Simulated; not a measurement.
## Electronic structure of H6N2Si···H2O in real space

```xyz
12

Si   -0.4978   -0.0983    0.4206
N     1.0526    0.5598   -0.1113
H    -1.3817   -0.3360   -0.7619
H    -0.1462   -1.3819    1.1085
N    -1.3800    1.0726    1.3794
H     1.3205   -0.8430   -1.4564
O     1.1416   -1.6900   -1.9094
H     1.0322    1.5497   -0.3527
H     1.8197    0.4080    0.5412
H    -1.0653    1.2300    2.3337
H    -2.3911    0.9612    1.3858
H     0.4956   -1.4319   -2.5776
```

Method: RKS PBE0-D4/cc-pVDZ.

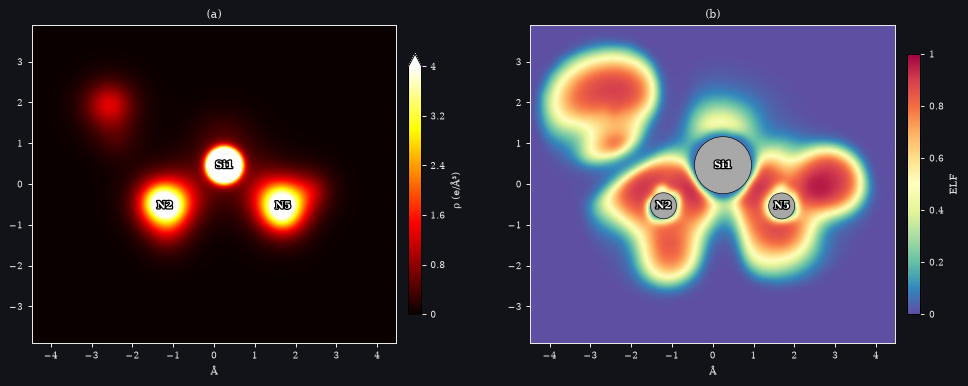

Figure 1. (a) electron density; (b) ELF on the plane of atoms N2, Si1 and N5. Grey discs cover the atomic cores in the ELF map.

What do the fields say about this system?

Answer.
- The section cuts through Si and N sites.
- Si–N (1.75 Å): ρ is about 1 e/Å³ halfway; the ELF peaks at about 0.90 between the atoms; a polar covalent bond.
- The ELF also peaks beside O7, away from the bonds: lone-pair regions.

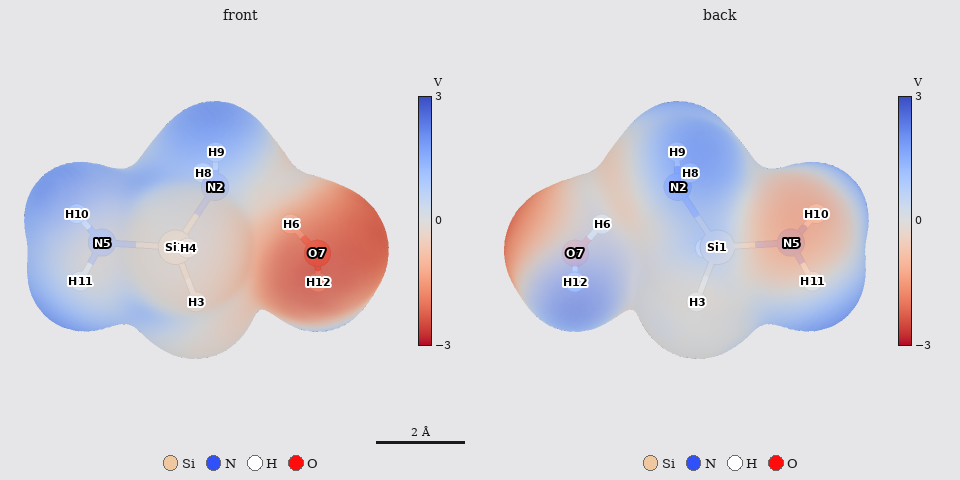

Figure 2. The molecular electrostatic potential painted on the density surface at 0.002 e/bohr³, seen from the front and from behind; the colour scale runs from red (negative) to blue (positive).

Where is the surface potential most negative and most positive?

Answer. The most negative region (about −2.3 V) lies over O7, the most positive (about +1.7 V) over H8, H9 and H10. O7 is a likely acceptor of a hydrogen bond.

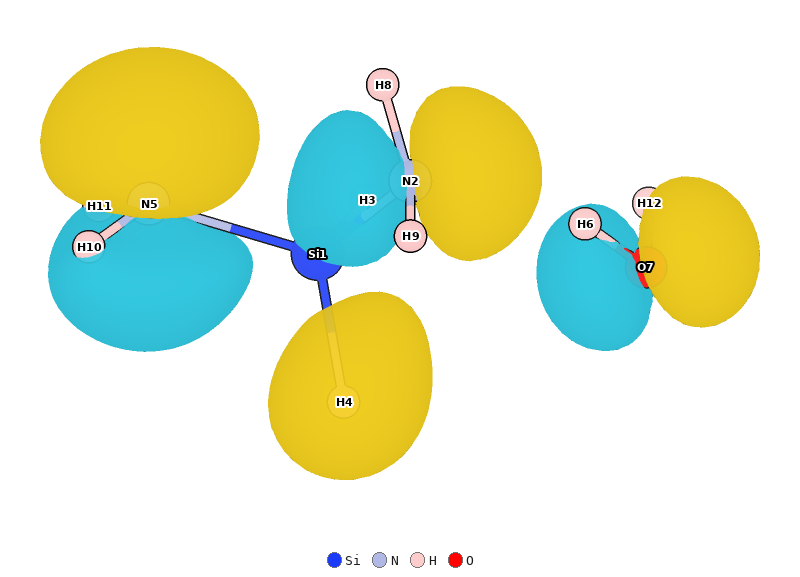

Figure 3. The HOMO at ±0.1 Å⁻³ᐟ² (yellow and cyan are the two phases), seen from one side.

What is the character of this orbital?

Answer. It lies mainly on N5 (about 45 %), O7 (about 15 %), N2 (about 15 %) and H4 (about 5 %); largely a combination of lone pairs on N5, O7 and N2. Its energy is −7.25 eV.

Timing: the PBE0-D4/cc-pVDZ relaxation behind this (12 atoms in its input) took 11 s of wall time on 2 threads of AMD EPYC 9R45 (Zen 5), with a peak memory of 0.22 GiB. The command was `dft run input.yaml --threads 2 --pin off --max-ram 3072MiB --backend cpu --events-out ev --progress --plain --runs-dir out`. The host was shared, so the time is rough. The program was a development build.
